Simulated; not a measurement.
# GaN (honeycomb monolayer): band edges against the vacuum level

How far do hybrids and GW move each band edge of GaN (honeycomb monolayer) on an absolute scale?

Program: an electronic-structure code. Level of theory: density functionals and G0W0, plane waves, PAW, Coulomb interaction cut off across the vacuum. Results are calculated unless marked as measured.

## 1. The starting structure

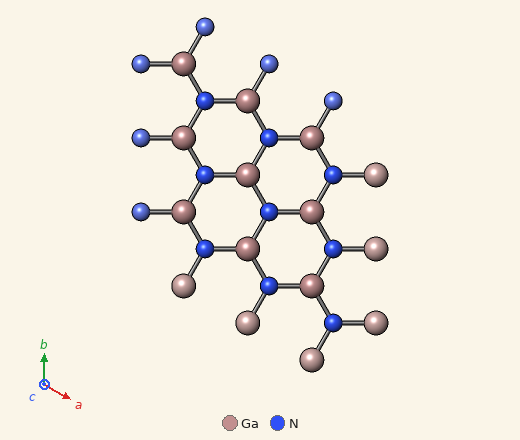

The starting structure, seen from above (gallium pink, nitrogen blue). 3×3×1 cells are drawn. Some periodic images of atoms are drawn too.

The cell holds 2 atoms: 1 Ga and 1 N. Its edges and angles: a = 3.207 Å, b = 3.207 Å, c = 23.200 Å, α = 90.0°, β = 90.0°, γ = 120.0°. Vacuum lies along c.

The structure was relaxed with PBE-D3(BJ). The runs that relaxed it are not among those shown. The Coulomb interaction is cut off across the vacuum.

## 2. PBE, 9×9×1 mesh

The cheap functional maps the bands first; the places of the edges decide which points the dearer methods must see.

This step: DFT, PBE, plane waves, PAW; PAW set soft_1.

File input.yaml:

```yaml
crystal:
  lattice:
    - [3.2065922944, 0.0, 0.0]
    - [-1.6032961472, 2.7769903865, 0.0]
    - [0.0, 0.0, 23.2]
  atoms:
    - { symbol: Ga, position: [0.3333333333, 0.6666666667, 0.5] }
    - { symbol: "N", position: [0.6666666667, 0.3333333333, 0.5] }
  periodic: [true, true, false]
kpoints:
  mp_grid: { grid: [9, 9, 1] }
  band_path:
    path:
      - [0, 0, 0]
      - [0.5, 0, 0]
      - [0.3333333333333, 0.3333333333333, 0]
      - [0, 0, 0]
    npoints: 10
hamiltonian:
  xc: pbe
  pseudopotentials: { kind: paw, paw: { folder: soft_1 } }
scf:
  occupations: { method: fermi_dirac, width: 0.02 }
  n_extra_bands: 4
output:
  eigenvalues: true
  write_density: true
  write_potential: true
  elf: true
  volumetric_format: npy
```

Run with:

```sh
$ dft run input.yaml --threads 4 --pin off --max-ram 17510MiB --backend cpu --events-out ev --progress --plain --runs-dir out
```

Numbers of over 12 decimals in the logs are rounded to 6 here.

The log of the run:

```text
scf.n_extra_bands = 4 over 9 filled bands (N_el = 18.0): the run solves 13 bands
Engine: dft, aarch64-unknown-linux-gnu
Pseudopotentials: kind: paw
Pseudopotential: Ga, paw, valence charge 13, recommended cutoff 420 eV (normal), soft_1/Ga.paw
Pseudopotential: N, paw, valence charge 5, recommended cutoff 420 eV (normal), soft_1/N.paw
Functional definition: PBE
  parameter kappa = 0.804
  parameter beta = 0.066725
  exchange = pbe_x(kappa = kappa, mu = beta*pi^2/3)
  correlation = pbe_c(beta = beta)
Crystal: 2 atoms, lattice volume = 206.588 Å³
Basis set: ecut = 420 eV, 4085 PW (Γ)
Bands: 13, of which v1, the nominal top of the filled ones, is band 9 counted from 1 (8 counted from 0)
Symmetry: 12 space group operations
Space group: P-6m2 (ITA 187), of the structure as read, at distance tolerance 5.9e-5 Å
k-points: 12 of 81 (time reversal used)
Non-local potential: Ga, projectors of the file, l = 0: 2, l = 1: 2, l = 2: 3, l = 3: 1
Non-local potential: N, projectors of the file, l = 0: 2, l = 1: 2, l = 2: 1
PAW form: soft (Blöchl's): semilocal exchange-correlation on the pseudo side does not see the compensation charge
PAW one-centre angular grid: Ga, 590 points (default); XC on 64 Gauss nodes
PAW one-centre angular grid: N, 110 points (default); XC on 64 Gauss nodes
Initial density: superposition of atomic densities (neutral atoms: chi_scale 0, normalization atom)
Initial wavefunctions: pseudopotential atomic-orbital guess
Functional: x = pbe(κ = 0.804, μ = 0.219515), c = pbe(β = 0.066725)
SCF iter   1: F=—  HF=-4170.036303 eV  |F-HF|=—  |Δ(HF+E_count)|=         —  Δρ=6.18e-2  dr2=1.02e1  ethr=3.10e-3  ⟨swp⟩=8.2  Hψ=1278  notcnv=0
preconditioner: auto → none  [insulator: Δε(μ)=4.347 eV  Ē_g=16.962 eV  σ=0.020 eV  W_gap=1.00  n_scr=12 (ndim 8)  ℏωp=11.0 eV  f_vac=0.785  D(μ)=0.00/eV (n_scr^D=0)  ε∞_Penn≈1.4]
SCF iter   2: F=—  HF=-4168.235760 eV  |F-HF|=—  |Δ(HF+E_count)|=    1.80e0  Δρ=4.73e-2  dr2=4.02e0  ethr=3.10e-3  ⟨swp⟩=4.2  Hψ=526  notcnv=0
SCF iter   3: F=—  HF=-4167.226134 eV  |F-HF|=—  |Δ(HF+E_count)|=    1.01e0  Δρ=9.69e-3  dr2=1.15e-1  ethr=3.10e-3  ⟨swp⟩=3.0  Hψ=454  notcnv=0
SCF iter   4: F=—  HF=-4167.228039 eV  |F-HF|=—  |Δ(HF+E_count)|=   1.90e-3  Δρ=3.92e-3  dr2=2.84e-2  ethr=6.42e-4  ⟨swp⟩=4.3  Hψ=416  notcnv=0
SCF iter   5: F=—  HF=-4167.213116 eV  |F-HF|=—  |Δ(HF+E_count)|=   1.49e-2  Δρ=1.33e-3  dr2=5.20e-3  ethr=1.58e-4  ⟨swp⟩=3.1  Hψ=366  notcnv=0
SCF iter   6: F=—  HF=-4167.211722 eV  |F-HF|=—  |Δ(HF+E_count)|=   1.39e-3  Δρ=6.66e-4  dr2=1.08e-3  ethr=2.89e-5  ⟨swp⟩=3.2  Hψ=275  notcnv=0
SCF iter   7: F=—  HF=-4167.211432 eV  |F-HF|=—  |Δ(HF+E_count)|=   2.90e-4  Δρ=1.37e-4  dr2=3.89e-5  ethr=5.99e-6  ⟨swp⟩=3.5  Hψ=349  notcnv=0
SCF iter   8: F=—  HF=-4167.211408 eV  |F-HF|=—  |Δ(HF+E_count)|=   2.37e-5  Δρ=1.73e-5  dr2=3.76e-7  ethr=2.16e-7  ⟨swp⟩=3.4  Hψ=309  notcnv=0
SCF iter   9: F=-4167.211408 eV  HF=-4167.211408 eV  |F-HF|=3.83e-8  |Δ(HF+E_count)|=   1.65e-7  Δρ=4.77e-6  dr2=4.25e-8  ethr=5.56e-10  ⟨swp⟩=6.2  Hψ=875  notcnv=0
SCF 1 converged in 9 iterations: F = -4167.211408 eV  dr2 = 4.25e-8
[...]
NSCF: frozen V_eff on 31 k-points
WARN: The output density's exchange-correlation potential varies sharply where the density is thin. Do not read a vacuum level from v_tot or v_xc, or from such a field of the output density. On a cell that repeats whose density bears no net charge and no dipole along the vacuum's axis use v_es (v_loc + v_h of the components); under efield.dipole_correction with no amplitude use v_es + v_field, which holds any externa [...]
SCF converged after 9 iterations
Free energy (F): -4167.211408 eV
Harris-Foulkes:  -4167.211408 eV  (|F-HF|=3.83e-8)
Internal energy: -4167.211408 eV  (E = F + TS)
E sigma→0 (E₀):  -4167.211408 eV
Fermi energy:    -4.192021 eV
--- Per-component energies (eV) ---
  E_band       = -269.224737
  E_kinetic    = 238.440763
  E_local      = -18844.427920  (includes V_loc(G=0)·N_el)
  E_nonlocal   = -55.978653
  E_hartree    = 9477.062785
  E_xc         = -121.274068
  E_vxc        = -129.315206  (∫ρ·V_xc dr)
  E_paw        = -2122.313554  (= ΣΔE_a)
  E_vpaw       = -432.066878  (= ΣTr[D̂ρ^β])
  E_aug_tail   = 0.000673  (compensation charges beyond the density's cutoff)
  E_ewald      = 7261.278566
  E_smearing   = -0.000000  (= −TS)
  E_closure    = 0.000000  (closes the sum)
  Σ components = -4167.211408   (vs F -4167.211408, Δ=0.00e0)
--- Band table (eV; the first three rows and the last of 12) ---
  k-point 0: bands = [... 5 lower, -17.7452, -7.8756, -5.5781, -5.5781, -3.1057, -0.5216 (-0.5253°), -0.1329, 0.6282]
  k-point 1: bands = [... 5 lower, -17.6784, -7.6812, -6.5837, -5.8239, -2.3939, -0.3555 (-0.3580°), 0.1728, 0.8225]
  k-point 2: bands = [... 5 lower, -17.4604, -8.3486, -7.1358, -6.3935, -1.3502, 0.0024 (0.0020°), 0.9465, 1.3664]
  k-point 11: bands = [... 5 lower, -16.2070, -10.8450, -9.5479, -5.2922, -0.2078, 2.1295, 3.5938, 4.0741]
  ° read free of the cell's end (the report's vacuum.weakly_bound_levels)
```

Elapsed: 2.2 s, on 4 threads of Arm Neoverse V1, shared host; peak memory 0.41 GiB; 8 s of CPU time.

Reading the cycles: dr2 is the Hartree energy of the density residual (eV), the measure of convergence; HF is the Harris–Foulkes estimate of the energy, which meets the free energy F at convergence.

Numbers from this step:

| Property | Result |
| --- | --- |
| filled bands | 9 |
| gap | 2.186 eV |
| valence top at | K |
| conduction bottom at | Γ |
| least direct gap | 2.472 eV |
| cell height | 23.2 Å |
| thickness between outer atoms | 0 Å |
| ionisation potential (top face) | 5.292 eV |
| electron affinity (top face) | 3.106 eV |

The gap is indirect, with the least direct gap 0.29 eV higher.

Table of planar mean of the electrostatic potential energy by height above the sheet's middle:

```
height above the sheet's middle (Å)  planar mean of the electrostatic potential energy (eV)
                                 -4                                                 -4.9e-4
                                 -3                                                -0.00900
                                 -2                                                  -0.157
                                 -1                                                   -2.88
                                  0                                                   -9.13
                                  1                                                   -2.88
                                  2                                                  -0.157
                                  3                                                -0.00900
                                  4                                                 -4.9e-4
```

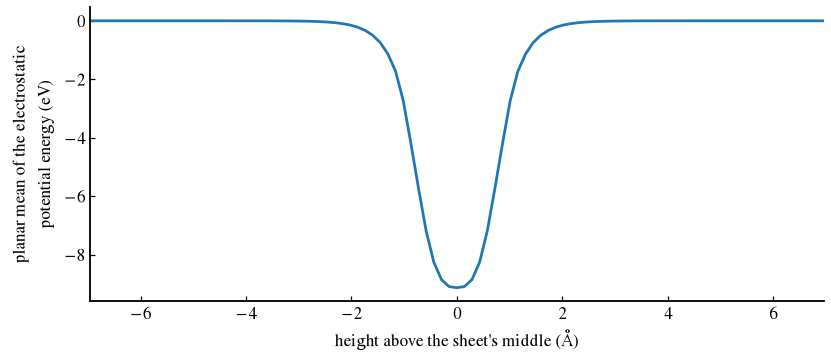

Planar mean of the electrostatic potential energy, plotted against height above the sheet's middle.

## 3. HSE06, 6×6×1 mesh

HSE06 mixes in a quarter of exact exchange at short range. Exchange couples all pairs of k points, which makes a full band path dear, so levels are read on the mesh and at chosen points.

This step: DFT, HSE06, plane waves, PAW; PAW set soft_1.

File input.yaml:

```yaml
crystal:
  lattice:
    - [3.2065922944, 0.0, 0.0]
    - [-1.6032961472, 2.7769903865, 0.0]
    - [0.0, 0.0, 23.2]
  atoms:
    - { symbol: Ga, position: [0.3333333333, 0.6666666667, 0.5] }
    - { symbol: "N", position: [0.6666666667, 0.3333333333, 0.5] }
  periodic: [true, true, false]
kpoints:
  mp_grid: { grid: [6, 6, 1] }
  band_path:
    path: [[0.0, 0.0, 0.0], [0.5, 0.0, 0.0], [0.3333333333, 0.3333333333, 0.0]]
    npoints: 1
hamiltonian:
  xc: hse06
  pseudopotentials: { kind: paw, paw: { folder: soft_1 } }
scf:
  occupations: { method: fixed }
  n_extra_bands: 4
output:
  eigenvalues: true
```

The log of the run:

```text
[...]
davidson cushion auto → on  (no smearing: the cushion is to keep the highest requested band from converging to the state above it; pin scf.eigensolver.cushion to override)
Crystal: 2 atoms, lattice volume = 206.588 Å³
Basis set: ecut = 420 eV, 4085 PW (Γ)
Bands: 13, of which v1, the nominal top of the filled ones, is band 9 counted from 1 (8 counted from 0)
[... 1 set-up line left out ...]
[...]
k-points: 7 of 36 (time reversal used)
[...]
iter 1 solved again at ethr=5.66e-2 eV; its pass at ethr=1.00e-1 eV (dr2=1.02e1 eV) is discarded
[...]
SCF iter   7: F=-4167.211589 eV  HF=-4167.211593 eV  |F-HF|=4.21e-6  |Δ(HF+E_count)|=   3.40e-4  Δρ=6.21e-5  dr2=6.62e-6  ethr=5.96e-6  ⟨swp⟩=3.9  Hψ=250  notcnv=0  defer=1
SCF 1 stopped early in 7 iterations: F = -4167.211589 eV  dr2 = 6.62e-6
[...]
NSCF: frozen V_eff on 3 k-points
hybrid SCF converged: 2 outer / 10 inner (+7 warm-up), last move |dexx| = 4.45e-7 eV, tail = 5.23e-8 eV
Stability not checked: this state was not tested for a lower state beside it, because the functional holds exact exchange (a hybrid, or Hartree-Fock), whose exchange loop this test does not read (fock_operator; see scf.lower_state_search)
Free energy (F): -4167.595082 eV
Frozen-core exchange: fock
[...]
Internal energy: -4167.595082 eV  (E = F + TS)
E sigma→0 (E₀):  -4167.595082 eV
Fermi energy:    -5.999191 eV
[...]
--- Band table (eV; the first three rows and the last of 7) ---
  k-point 0: bands = [... 5 lower, -20.2312, -8.7429, -6.2389, -6.2389, -2.5624, -0.3335, 0.0383, 0.7293]
  k-point 1: bands = [... 5 lower, -20.0208, -8.2805, -8.1727, -6.7800, -1.3792, 0.0783, 0.7025, 1.1762]
  k-point 2: bands = [... 5 lower, -19.3609, -11.0090, -7.7206, -7.1353, 0.1360, 0.5178, 2.1191, 2.3842]
  k-point 6: bands = [... 5 lower, -18.4445, -11.7863, -10.4783, -5.9992, 0.4211, 3.0923, 3.9703, 4.6991]
  the weakly bound empty levels are not read free of the cell's end (exact_exchange)
```

Wall time 27 s (4 threads); peak memory 2 GiB; 1.7 min of CPU time.

Numbers from this step:

- gap: 3.437 eV
- valence top at: K
- conduction bottom at: Γ
- least direct gap: 3.676 eV
- cell height: 23.2 Å
- thickness between outer atoms: 0 Å
- ionisation potential (top face): 5.999 eV
- electron affinity (top face): 2.562 eV
- exact-exchange fraction: 0.25

The gap stands +1.25 eV against PBE.

## 4. G0W0@PBE, 132 bands, 6×6×1 mesh

G0W0 replaces the xc potential by the self-energy, built once from these orbitals. Only a window of levels is corrected, while the sums run over the empty bands that the input names. This step takes PAW set soft_1 files.

This step: G0W0 on PBE, plane waves, PAW; PAW set soft_1.

File input.yaml:

```yaml
crystal:
  lattice:
    - [3.2065922944, 0.0, 0.0]
    - [-1.6032961472, 2.7769903865, 0.0]
    - [0.0, 0.0, 23.2]
  atoms:
    - { symbol: Ga, position: [0.3333333333, 0.6666666667, 0.5] }
    - { symbol: "N", position: [0.6666666667, 0.3333333333, 0.5] }
  periodic: [true, true, false]
kpoints:
  mp_grid: { grid: [6, 6, 1] }
hamiltonian:
  xc: pbe
  pseudopotentials: { kind: paw, paw: { folder: soft_1 } }
scf:
  occupations: { method: fixed }
gw:
  n_empty_bands: 123
  ecut_chi: 41
  qp_bands: [v2, c2]
  qp_kpoints: band_edges
  screening: { model: contour_deformation }
```

The log of the run:

```text
[...]
Crystal: 2 atoms, lattice volume = 206.588 Å³
Basis set: ecut = 420 eV, 4085 PW (Γ)
Bands: 13, of which v1, the nominal top of the filled ones, is band 9 counted from 1 (8 counted from 0)
[... 1 set-up line left out ...]
[...]
k-points: 7 of 36 (time reversal used)
[...]
5    11      0.9469    -8.4489    -3.5299   -13.3892  0.7687     2.4519     2.3575  root
     6     8     -9.5423   -20.1224     4.0037   -15.2757  0.6989   -10.4203   -10.3854  root
     6     9     -5.2870   -21.1012     3.2615   -17.1124  0.7392    -6.0307    -6.0143  root
     6    10     -0.2060    -5.2416    -3.3119    -9.6645  0.7894     0.9468     0.9050  root
     6    11      2.1341    -9.4711    -4.1807   -15.2785  0.7435     3.9529     3.7607  root ?
[key lines of the parts left out:]
SCF converged after 9 iterations
Free energy (F): -4167.207584 eV
Fermi energy:    -5.286997 eV
```

The job ended after 15 s (4 threads; peak memory 0.83 GiB; 55 s of CPU time).

This step gave:

| Property | Result |
| --- | --- |
| bands summed | 132 |
| plane waves in the screening matrix | 127 |
| G0W0 gap on the mesh | 4.005 eV |
| k of the valence top | 0.3333, 0.3333, 0 |
| k of the conduction bottom | 0, 0, 0 |
| starting gap on the mesh | 2.185 eV |
| least direct G0W0 gap on the computed points | 4.238 eV |

The gap on the mesh goes from 2.18 eV to 4.00 eV, a correction of +1.82 eV. Between the two edge states, bare exchange in place of the xc potential would open the gap by 7.85 eV, and correlation takes back 6.03 eV.

## 5. G0W0@PBE, 313 bands, 6×6×1 mesh

Another rung: the empty bands reach about as high as the screening cutoff, so the two stay in balance.

input.yaml: that of step 4 with these lines changed.

```diff
@@ -16,5 +16,6 @@
   occupations: { method: fixed }
+  convergence: { dr2_threshold: 1.0e-10 }
 gw:
-  n_empty_bands: 123
-  ecut_chi: 41
+  n_empty_bands: 304
+  ecut_chi: 75.0
   qp_bands: [v2, c2]
```

The log of the run:

```text
[...]
Crystal: 2 atoms, lattice volume = 206.588 Å³
Basis set: ecut = 420 eV, 4085 PW (Γ)
Bands: 13, of which v1, the nominal top of the filled ones, is band 9 counted from 1 (8 counted from 0)
[... 1 set-up line left out ...]
[...]
k-points: 7 of 36 (time reversal used)
[...]
5    11      0.9468    -8.4489    -3.6956   -13.3892  0.7667     2.2503     2.1916  root
     6     8     -9.5425   -20.1224     3.7811   -15.2756  0.6996   -10.6652   -10.6081  root
     6     9     -5.2870   -21.1011     3.0788   -17.1124  0.7326    -6.2234    -6.1969  root
     6    10     -0.2061    -5.2417    -3.5084    -9.6645  0.7889     0.7340     0.7084  root
     6    11      2.1340    -9.4711    -4.4043   -15.2785  0.7386     3.6675     3.5371  root ?
[key lines of the parts left out:]
SCF converged after 11 iterations
Free energy (F): -4167.207584 eV
Fermi energy:    -5.287048 eV
```

The job ended after 73 s (4 threads; peak memory 2 GiB).

This step gave:

- bands summed: 313
- plane waves in the screening matrix: 297
- G0W0 gap on the mesh: 4.136 eV
- k of the valence top: 0.3333, 0.3333, 0
- k of the conduction bottom: 0, 0, 0
- starting gap on the mesh: 2.185 eV
- least direct G0W0 gap on the computed points: 4.419 eV

Against the run with 6×6×1 mesh, 123 empty bands, screening to 41 eV, PAW set soft_1 files, the gap moves by +0.13 eV.

## 6. Edges on one scale

Energies in eV below the vacuum level of the top face. Times are wall times on 4 threads of Arm Neoverse V1, shared host, good to a factor of about two.

```
              level   mesh  ionisation potential  electron affinity  difference   time
                PBE  9×9×1                  5.29               3.11        2.19  2.2 s
              HSE06  6×6×1                  6.00               2.56        3.44   27 s
G0W0@PBE, 132 bands  6×6×1                  6.01               2.01        4.00   15 s
G0W0@PBE, 313 bands  6×6×1                  6.20               2.06        4.14   73 s
```

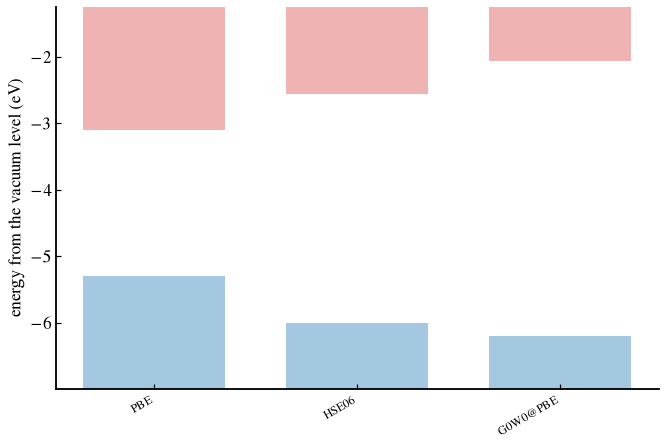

Valence (lower) and conduction (upper) bands against the vacuum level.

## 7. What came out

```yaml
pbe: IP 5.29 eV, EA 3.11 eV
hse06: IP 6.00 eV, EA 2.56 eV
g0w0_pbe_313_bands_short_of_the_band_limit: IP 6.20 eV, EA 2.06 eV
estimated_g0w0_limit: IP 6.33 eV, EA 2.10 eV
known_limits: not at the basis limit; coarse mesh for a sheet; no spin-orbit coupling
```

From 132 to 313 bands the ionisation potential grows by +0.18 eV while the gap changes by +0.13 eV. A line in one over the bands estimates limits of 6.33 eV and 2.10 eV. Against PBE, G0W0 at that limit moves the valence edge by −1.04 eV and the conduction edge by +1.01 eV. Absolute G0W0 levels, the valence edge above all, usually converge more slowly with bands than the gap, and all values hold for this one mesh. The mesh in the plane is coarse for a sheet; gap and any exciton binding can still move on denser ones. The many-body steps are scalar-relativistic: spin-orbit coupling is not in them.

[Paths, hosts, dates, memory and timing lines, banners, echoed tables and standing remarks are left out of the program output.]

[Logs are printed without paths, hosts, clocks, repeated set-up lines and the standing remarks that a program may print on its own settings, such as how far it seeks lower states.]

[Runs of the session that timed out or met a known fault of the program may be left out.]

[Cells called generated may have been cut or substituted from an entry of the Crystallography Open Database or the Materials Project.]

[Hosts, paths, dates, database ids (printed as entryN), source tags and the programs' standing remarks are cut or masked in the printed files.]
